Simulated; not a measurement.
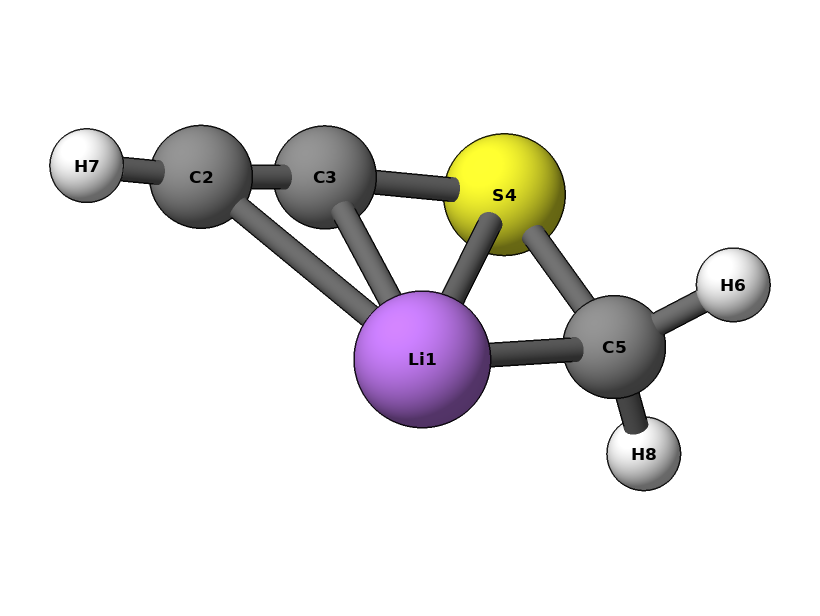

The questions are on Mulliken charges. The geometry was computed by an optimisation with PBE-D4/def2-SVP. No frequency run is at hand to confirm it as a minimum. Method: RKS PBE-D4/def2-SVP.

Give the Mulliken charges atom by atom.

```
atom  value (e)
 Li1       0.63
  C2      −0.50
  C3       0.21
  S4       0.03
  C5      −0.53
  H6       0.06
  H7       0.03
  H8       0.06
```

Mulliken values depend strongly on the basis set and can even reverse the polarity of a bond.

The run behind this (8 atoms in its input) took 75 s of wall time on 2 threads of Intel Xeon Platinum 8259CL. The host was shared, and the program was a development build.
